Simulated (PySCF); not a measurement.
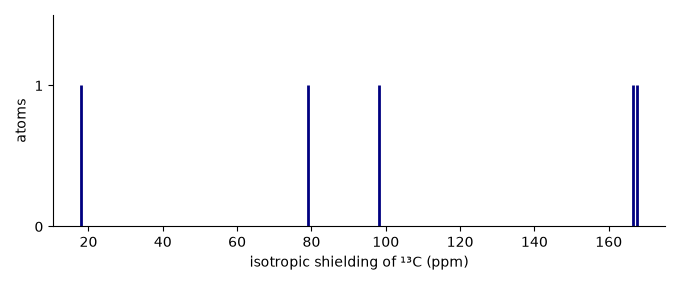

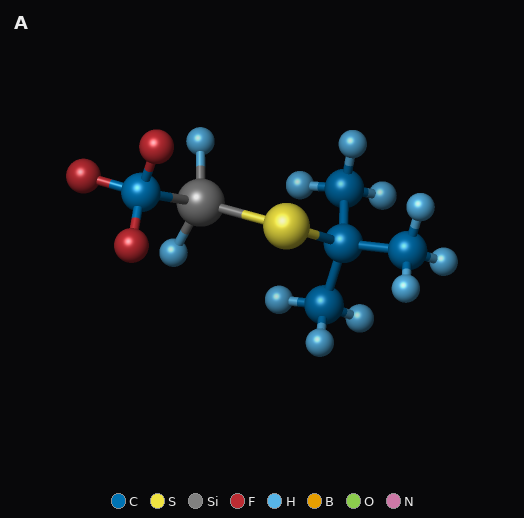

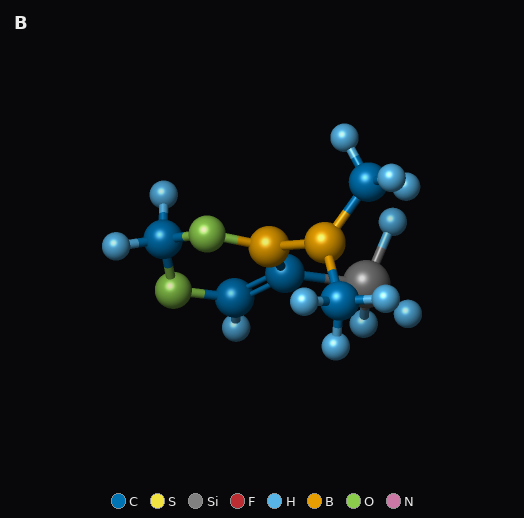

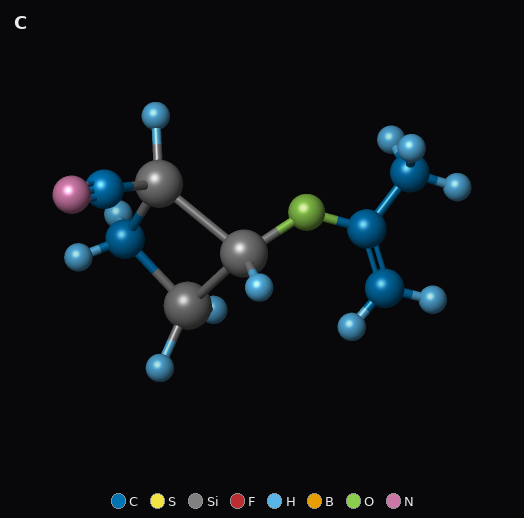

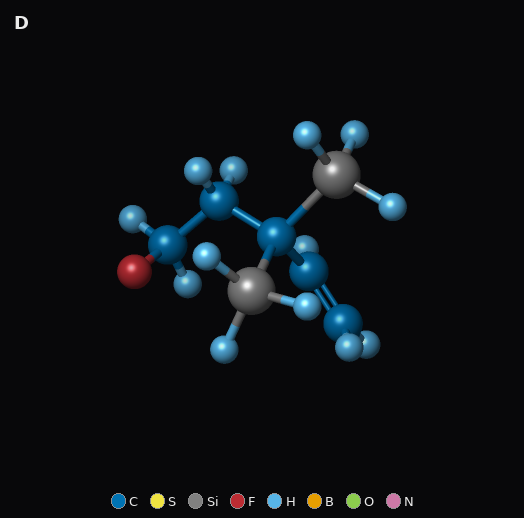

The sticks are computed shieldings of one of the molecules, for one fixed geometry (GFN2-xTB) with near-equal lines merged to their mean. Low shielding means a high chemical shift. Method: GIAO PBE0/pcSseg-1 NMR shielding, non-relativistic, gas phase (PySCF 2.14.0).

Match the spectrum to a structure.

B, `CB(C)B1OCOC=C1[SiH3]`. Its 5 C atoms give lines at 18.0, 79.0, 98.3, 166.6, 167.6 ppm.

The geometry is semi-empirical. Around B, Si such bond lengths and angles can be off by a tenth of an ångström or more and by several degrees, and values that hang on the shape move with them.

Run times: 4 timed runs behind this (PBE0/pcSseg-1 NMR shielding; inputs of 21 to 22 atoms) took 87 s to 1.9 min of wall time each, on one thread of Arm Neoverse N1. The hosts were shared with other jobs.
